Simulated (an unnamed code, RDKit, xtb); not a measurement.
# CH10NPSi2: which of the isomers drawn lies lowest?, part 2 of 2

Which of a sample of isomers of CH10NPSi2 is the most stable in the gas at 298.15 K, and what are its properties? The sample is small against all isomers, and the most stable one of this formula need not be in it.

xtb, the unnamed code and PySCF; isolated molecules. Earlier steps stand in the parts before.

## Step 7: Vibrations and thermal terms

The lowest few in one piece go on as finalists (c915d drops out). In this search the thermal terms come from GFN2-xTB at its own nearest minimum. The first, c458c:

start.xyz reads:

```xyz
15
c458c
C     -1.370572    -0.851175    -1.574052
N     -0.400948     2.145479     0.204441
P      0.905544    -0.696501     0.883543
Si     0.385892    -1.425352    -1.210561
Si     1.204873     1.484621     0.345634
H     -1.430821     0.239369    -1.431692
H     -1.669599    -1.100333    -2.604512
H     -2.081595    -1.327497    -0.880556
H      0.485059    -2.915999    -1.213983
H      1.333163    -0.898378    -2.239924
H      2.294701    -1.031388     0.851650
H      1.870346     1.732020    -0.967452
H      2.081461     2.073878     1.409968
H     -1.052365     2.025754     0.975737
H     -0.526468     3.056499    -0.228707
```

The run is started by

```sh
xtb start.xyz --gfn 2 --ohess tight
```

Output, cut to the lines that bear on the results:

```text
[...]
         ::                     SUMMARY                     ::
         :::::::::::::::::::::::::::::::::::::::::::::::::::::
         :: total energy             -16.153014633185 Eh    ::
         :: gradient norm              0.000449013977 Eh/a0 ::
         :: HOMO-LUMO gap              4.355640207397 eV    ::
         ::.................................................::
         :: SCC energy               -16.332438729311 Eh    ::
         :: -> isotropic ES            0.042468893347 Eh    ::
         :: -> anisotropic ES          0.002177829278 Eh    ::
         :: -> anisotropic XC          0.004628466460 Eh    ::
         :: -> dispersion             -0.011579809585 Eh    ::
         :: repulsion energy           0.179424096126 Eh    ::
         :: add. restraining           0.000000000000 Eh    ::
         :: total charge              -0.000000000000 e     ::
         :::::::::::::::::::::::::::::::::::::::::::::::::::::
[...]
          | TOTAL ENERGY              -16.153014633188 Eh   |
          | TOTAL ENTHALPY            -16.037325566171 Eh   |
          | TOTAL FREE ENERGY         -16.083675615008 Eh   |
          | GRADIENT NORM               0.000448952553 Eh/α |
[...]
```

## Step 8: Zero-point energy and free-energy terms

As xtb prints them, at 298.15 K, with its own treatment of low modes:

```
label                   SMILES     spin  lowest mode (cm⁻¹)  zero-point (kcal/mol)  G − E (kcal/mol)
c458c      C[SiH2][P@H][SiH2]N  singlet                  42                   65.6              43.5
c196c  C[Si@@H](N)[P@@H][SiH3]  singlet                  25                   65.4              43.1
c683b        N[Si@H](P)C[SiH3]  singlet                  34                   63.9              41.6
c479d        CN([SiH3])[SiH2]P  singlet                  18                   63.3              41.0
```

## Step 9: The final energy

Single points at CCSD(T)/def2-SVP + MP2/def2-TZVPP - MP2/def2-SVP on the refined geometries decide the order.

c458c, CCSD(T)/def2-SVP:

input.yaml reads:

```yaml
crystal:
  periodic: [false, false, false]
  atoms:
    - {symbol: C, position_ang: [-1.370572, -0.851175, -1.574052]}
    - {symbol: N, position_ang: [-0.400948, 2.145479, 0.204441]}
    - {symbol: P, position_ang: [0.905544, -0.696501, 0.883543]}
    - {symbol: Si, position_ang: [0.385892, -1.425352, -1.210561]}
    - {symbol: Si, position_ang: [1.204873, 1.484621, 0.345634]}
    - {symbol: H, position_ang: [-1.430821, 0.239369, -1.431692]}
    - {symbol: H, position_ang: [-1.669599, -1.100333, -2.604512]}
    - {symbol: H, position_ang: [-2.081595, -1.327497, -0.880556]}
    - {symbol: H, position_ang: [0.485059, -2.915999, -1.213983]}
    - {symbol: H, position_ang: [1.333163, -0.898378, -2.239924]}
    - {symbol: H, position_ang: [2.294701, -1.031388, 0.851650]}
    - {symbol: H, position_ang: [1.870346, 1.732020, -0.967452]}
    - {symbol: H, position_ang: [2.081461, 2.073878, 1.409968]}
    - {symbol: H, position_ang: [-1.052365, 2.025754, 0.975737]}
    - {symbol: H, position_ang: [-0.526468, 3.056499, -0.228707]}
basis:
  gaussian: {orbitals: def2-SVP}
correlation: {method: ccsd_t, frozen_orbitals: {H: 0, Si: 5, C: 1, "N": 1, P: 5}}
```

The run is started by

```sh
dft run input.yaml --threads 2 --pin off --max-ram 5220MiB --events-out events.jsonl --progress --plain --runs-dir runs
```

Output, cut to the lines that bear on the results:

```text
Warning: RAYON_NUM_THREADS=2 ignored (pool sized by the plan → 2); use --threads N
Functional definition: HF
  name "HF"
[...]
1301 factors; integrals over basis functions are off by at most 1.2e-3 eV
[...]
mean field -27658.45582191 eV, -1016.4295038804 hartree, gradient 2.4e-6 eV, S^2 0.000000; 0 other end points of the search recorded, 0 dependent functions left out
17 core orbitals not correlated: weight in the atoms' cores, before any rotation towards them, 1.000 or more for the frozen orbitals, at most 0.000 for the correlated occupied ones
reference -27658.45582191 eV, -1016.4295038804 hartree; 16, 16 occupied and 99, 99 virtual orbitals, 1301 factors
second order -17.44884795 eV of doubles, -0.00000000 eV of singles
cycle   1  -18.93206872 eV  change    -1.5e0 eV  update   9.9e-2
[...]
cycle   9  -19.59957019 eV  change    2.3e-6 eV  update   1.4e-5
perturbative correction -0.56907113 eV, -0.0209129782 hartree
Total energy: -27678.62446323 eV, -1017.1706877782 hartree
```

Run time: 16 s. Hardware: 2 threads of Intel Xeon at 2.70GHz, shared host; peak memory 0.78 GiB.

## Step 10: c458c at MP2/def2-TZVPP

Changes to input.yaml since step 9:

```diff
@@ -19,3 +19,6 @@
 basis:
-  gaussian: {orbitals: def2-SVP}
-correlation: {method: ccsd_t, frozen_orbitals: {H: 0, Si: 5, C: 1, "N": 1, P: 5}}
+  gaussian:
+    orbitals: def2-TZVPP
+correlation:
+  method: mp2
+  frozen_orbitals: {H: 0, Si: 5, C: 1, "N": 1, P: 5}
```

The run is started by

```sh
dft run input.yaml --threads 2 --pin off --max-ram 5220MiB --events-out events.jsonl --progress --plain --runs-dir runs
```

Output, cut to the lines that bear on the results:

```text
Warning: RAYON_NUM_THREADS=2 ignored (pool sized by the plan → 2); use --threads N
[... 2 set-up lines as earlier in the session ...]
[...]
1865 factors; integrals over basis functions are off by at most 1.1e-3 eV
[...]
mean field -27670.39506597 eV, -1016.8682630069 hartree, gradient 1.6e-6 eV, S^2 0.000000; 0 other end points of the search recorded, 0 dependent functions left out
17 core orbitals not correlated: weight in the atoms' cores, before any rotation towards them, 1.000 or more for the frozen orbitals, at most 0.000 for the correlated occupied ones
reference -27670.39506597 eV, -1016.8682630069 hartree; 16, 16 occupied and 295, 295 virtual orbitals, 1865 factors
second order -21.95576095 eV of doubles, -0.00000000 eV of singles
Total energy: -27692.35082692 eV, -1017.6751223398 hartree
```

Wall time 14 s (2 threads of Intel Xeon at 2.70GHz, shared host); peak memory 1 GiB.

## Step 11: c196c at CCSD(T)/def2-SVP

input.yaml reads:

```yaml
crystal:
  periodic: [false, false, false]
  atoms:
    - {symbol: C, position_ang: [-0.064817, -2.278874, -1.201270]}
    - {symbol: N, position_ang: [1.262355, -0.005884, -2.473861]}
    - {symbol: P, position_ang: [2.098371, -0.114824, 0.591026]}
    - {symbol: Si, position_ang: [1.507742, -1.252467, -1.289042]}
    - {symbol: Si, position_ang: [0.022886, 0.286242, 1.412694]}
    - {symbol: H, position_ang: [-0.227726, -2.813744, -2.152395]}
    - {symbol: H, position_ang: [-0.944275, -1.645128, -1.009741]}
    - {symbol: H, position_ang: [0.002756, -3.031876, -0.400469]}
    - {symbol: H, position_ang: [2.655181, -2.187151, -1.538281]}
    - {symbol: H, position_ang: [0.831363, -0.238152, -3.364539]}
    - {symbol: H, position_ang: [1.972765, 0.709864, -2.598359]}
    - {symbol: H, position_ang: [2.358005, -1.272258, 1.388136]}
    - {symbol: H, position_ang: [-0.774848, -0.947045, 1.679297]}
    - {symbol: H, position_ang: [-0.699482, 1.118098, 0.408598]}
    - {symbol: H, position_ang: [0.137854, 1.052663, 2.687445]}
basis:
  gaussian:
    orbitals: def2-SVP
correlation:
  method: ccsd_t
  frozen_orbitals: {H: 0, Si: 5, C: 1, "N": 1, P: 5}
```

The run is started by

```sh
dft run input.yaml --threads 2 --pin off --max-ram 5220MiB --events-out events.jsonl --progress --plain --runs-dir runs
```

Output, cut to the lines that bear on the results:

```text
Warning: RAYON_NUM_THREADS=2 ignored (pool sized by the plan → 2); use --threads N
[... 2 set-up lines as earlier in the session ...]
[...]
1302 factors; integrals over basis functions are off by at most 1.2e-3 eV
[...]
mean field -27658.45682787 eV, -1016.4295408487 hartree, gradient 2.2e-6 eV, S^2 0.000000; 0 other end points of the search recorded, 0 dependent functions left out
17 core orbitals not correlated: weight in the atoms' cores, before any rotation towards them, 1.000 or more for the frozen orbitals, at most 0.000 for the correlated occupied ones
reference -27658.45682787 eV, -1016.4295408487 hartree; 16, 16 occupied and 99, 99 virtual orbitals, 1302 factors
second order -17.44453388 eV of doubles, -0.00000000 eV of singles
cycle   1  -18.93254827 eV  change    -1.5e0 eV  update   9.9e-2
[...]
cycle   9  -19.60006135 eV  change    1.3e-6 eV  update   1.4e-5
perturbative correction -0.56695523 eV, -0.0208352203 hartree
Total energy: -27678.62384444 eV, -1017.1706650382 hartree
```

Run time: 18 s. Hardware: 2 threads of Intel Xeon at 2.70GHz, shared host; peak memory 0.77 GiB.

## Step 12: Free energies and the winner

Energies in kcal/mol from c196c; G adds the thermal terms to the CCSD(T)/def2-SVP + MP2/def2-TZVPP - MP2/def2-SVP energy. The columns left of the relaxed level are at the tight-binding geometries.

```
label                   SMILES     spin  GFN2-xTB  HF/STO-3G  r2SCAN-D4/def2-SVP  B3LYP-D3(BJ)/def2-SVP  HF/def2-SVP  MP2/def2-SVP  CCSD(T)/def2-SVP + MP2/def2-TZVPP - MP2/def2-SVP     G  share at equilibrium     T1
c196c  C[Si@@H](N)[P@@H][SiH3]  singlet       0.0        0.0                 0.0                    0.0          0.0           0.0                                               0.0   0.0                88.6 %  0.011
c458c      C[SiH2][P@H][SiH2]N  singlet      -0.9        1.1                 0.4                   -0.1          0.0          -0.1                                               0.8   1.2                11.3 %  0.011
c683b        N[Si@H](P)C[SiH3]  singlet       8.7        6.5                 7.2                    6.4          5.3           6.0                                               6.0   4.5               < 0.1 %  0.011
c479d        CN([SiH3])[SiH2]P  singlet     -17.2        7.5                14.9                   10.7          8.1          10.1                                              13.1  11.0               < 0.1 %  0.011
```

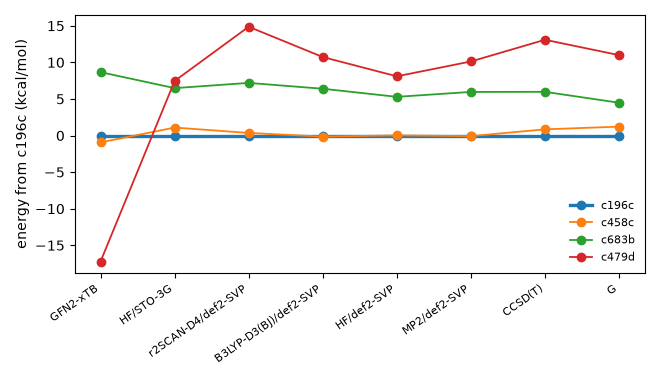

The finalists at each level, measured from c196c.

Lowest found: c196c, `C[Si@@H](N)[P@@H][SiH3]`, a singlet. Bond lengths: C1–Si4 1.880 Å, N2–Si4 1.737 Å, P3–Si4 2.275 Å, P3–Si5 2.268 Å, C1–H6 1.103 Å, C1–H7 1.101 Å, C1–H8 1.101 Å, Si4–H9 1.501 Å, N2–H10 1.016 Å, N2–H11 1.016 Å, P3–H12 1.429 Å, Si5–H13 1.493 Å, Si5–H14 1.491 Å, Si5–H15 1.492 Å. Some angles: C1–Si4–N2 107.8°, C1–Si4–P3 116.8°, N2–Si4–P3 104.0°, Si4–P3–Si5 98.6°, C1–Si4–H9 107.9°, N2–Si4–H9 116.2°, P3–Si4–H9 104.5°, Si4–C1–H6 110.4°, Si4–C1–H7 111.2°, Si4–C1–H8 110.9°.

```xyz
15

C    -0.0648   -2.2789   -1.2013
N     1.2624   -0.0059   -2.4739
P     2.0984   -0.1148    0.5910
Si    1.5077   -1.2525   -1.2890
Si    0.0229    0.2862    1.4127
H    -0.2277   -2.8137   -2.1524
H    -0.9443   -1.6451   -1.0097
H     0.0028   -3.0319   -0.4005
H     2.6552   -2.1872   -1.5383
H     0.8314   -0.2382   -3.3645
H     1.9728    0.7099   -2.5984
H     2.3580   -1.2723    1.3881
H    -0.7748   -0.9470    1.6793
H    -0.6995    1.1181    0.4086
H     0.1379    1.0527    2.6874
```

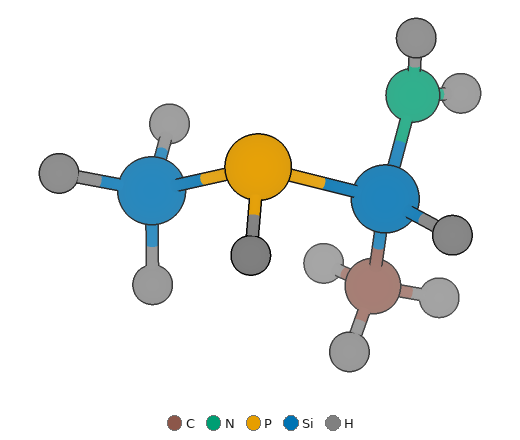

The lowest structure found, seen from a chosen angle (carbon brown, nitrogen teal, phosphorus amber, silicon blue, hydrogen grey).

## Step 13: Results

What follows sums up all 2 parts.

| quantity | value |
| --- | --- |
| lowest structure found | C[Si@@H](N)[P@@H][SiH3], singlet |
| next finalist | C[SiH2][P@H][SiH2]N, singlet, 1.2 kcal/mol higher in G |
| share at equilibrium, among the finalists | 88.6 % |
| funnel | 40 starts, 37 minima at GFN2-xTB, 18 screening runs, 5 relaxed, 4 ranked |

In words: The lowest structure found is `C[Si@@H](N)[P@@H][SiH3]`. Its margin of 1.2 kcal/mol is inside the likely error of CCSD(T)/def2-SVP + MP2/def2-TZVPP - MP2/def2-SVP with harmonic terms (about 1.5 kcal/mol), so the order of the first two is not settled. HF/STO-3G, r2SCAN-D4/def2-SVP and HF/def2-SVP already put its bonding pattern lowest among the structures in one piece; GFN2-xTB favours the singlet CN([SiH3])[SiH2]P (c479a, not a finalist); B3LYP-D3(BJ)/def2-SVP and MP2/def2-SVP favour the singlet C[SiH2][P@H][SiH2]N. 13 minima inside the window were never screened. The search is not exhaustive (a finite list of starts, one conformer a finalist), so a lower isomer can't be ruled out. Only 10 drawn patterns were tried, so whole families of isomers are missing, and the result ranks this sample alone.
